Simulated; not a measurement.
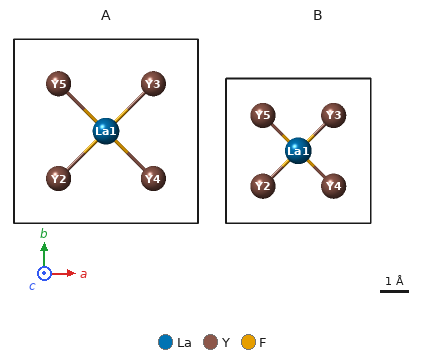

Two geometries of a crystal of LaY$_{4}$F (a generated structure, set up in P4/mmm) (coarse preliminary run), drawn at one scale. One is the start of a relaxation, the other its converged end. The picture is a ball-and-stick view of the cell of the calculation, seen along the c axis.

Computed with DFT PBE, scalar-relativistic, plane waves, PAW. Set-up: plane-wave cutoff 420 eV; k-point mesh 4 × 4 × 4; occupations gaussian; smearing width 0.1 eV; no spin polarisation; cell and atoms relaxed; force threshold 0.04 eV/Å; at most 70 steps.

Which of the two is the end point?

Structure A is the relaxed one. The energy falls by 2148 meV per atom in 8 accepted moves (10 points after the start). Largest force component: 8 eV/Å at the start, 0.00075 eV/Å at the end. The pressure goes from 54.18 to 0.06 GPa. At 2 points the geometry stayed and the basis and grid were re-selected for the new cell (energy shift of 96.6 meV per atom at most each time). The largest moves relative to the cell, 0.13 Å, are those of Y atoms. La and F stay in place. The volume changes by +71.0 %, with a = b 5.330 → 6.781 Å (+27.2 %), c 4.727 → 4.994 Å (+5.6 %). Near-neighbour distances that change, for instance: Y–Y 2.607 → 3.493 Å, F–Y 1.843 → 2.470 Å, Y–Y 2.723 → 3.288 Å, La–Y 2.997 → 3.512 Å. The space group stays P4/mmm (No. 123). The run took 93 s on 1 thread of Arm Neoverse V2, with other jobs on the host, peak memory 0.52 GiB.
